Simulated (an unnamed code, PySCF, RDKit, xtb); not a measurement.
# PNHF−: from the formula to a structure

Only the formula PNHF− is given (charge -1, odd number of electrons). Aim: find the structure of lowest free energy at 298.15 K, then its properties.

The funnel: GFN2-xTB relaxations, single points with a density functional, relaxations at r2SCAN-D4/def2-SVPD, harmonic vibrations, and a last energy at a higher level. All values are calculated.

3 further runs of the same task are left out: 3 set aside as unsound or not needed.

**1. Drawing up candidates**

All bonding patterns within simple valence rules are listed by program: one Lewis structure each, at most two rings and one unusual centre or charged pair. O–O, O–halogen and N–halogen bonds and N–N–N chains are not drawn. That gives 3 candidates.

```tsv
label	SMILES	spin
c113	[N-]=[P@H]F	doublet
c137	[N-]=[P@@H]F	doublet
c269	[NH][P-]F	doublet
```

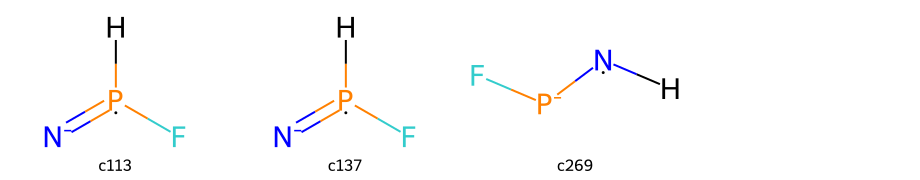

Structural formulas of the candidates.

Candidates are built by distance geometry, with a force field where one applies, in up to four conformers (letters a to d). 12 starts with atoms placed at random are added, to find patterns that the rules miss.

**Question.** With final energies at CCSD(T)/def2-SVPD + MP2/def2-TZVPPD - MP2/def2-SVPD, which structure will this search put lowest in free energy, and by what margin?

| quantity | value |
| --- | --- |
| lowest structure found | [NH][P-]F, doublet, C1 |
| next finalist | [N][PH][F] ‡, doublet, 17.6 kcal/mol higher in G |
| share at equilibrium, among the finalists | 100.0 % |
| harmonic wavenumbers, lowest and highest (r2SCAN-D4/def2-SVPD) | 270 and 3409 cm⁻¹ |
| rotational constants, same geometry | 0.9624, 0.2549, 0.204 cm⁻¹ |
| HOMO energy (highest over α and β) (PBE0/def2-TZVPD) | 0.94 eV |
| LUMO energy (lowest over α and β) (PBE0/def2-TZVPD) | 4.21 eV |
| lowest excitation (TD-PBE0/def2-SVPD) | 2.98 eV (f = 0.000) |
| strongest of the states computed, same level | 4.13 eV (f = 0.021) |
| vertical detachment energy | 1.32 eV |
| vertical quartet less doublet | +4.65 eV |

The lowest structure found is `[NH][P-]F`. Among the finalists first place is clear (17.6 kcal/mol); structures outside the list aren't covered. GFN2-xTB, HF/STO-3G, r2SCAN-D4/def2-SVPD, r2SCAN-D4/def2-SVPD, relaxed, HF/def2-SVPD and MP2/def2-SVPD already put its bonding pattern lowest among the structures in one piece. In an anion, excitations above the detachment energy lie in the continuum and hang on the basis, so they needn't be bound states. The stability test raises a flag; for an open shell a flag towards a general spinor solution can be the free rotation of the spin. Lowest found is not proven lowest: the search is finite, and each finalist counts with one conformer.

‡ marks the bonded skeleton alone, with all bonds drawn single: no Lewis structure was assigned that passes a check against the bond lengths.
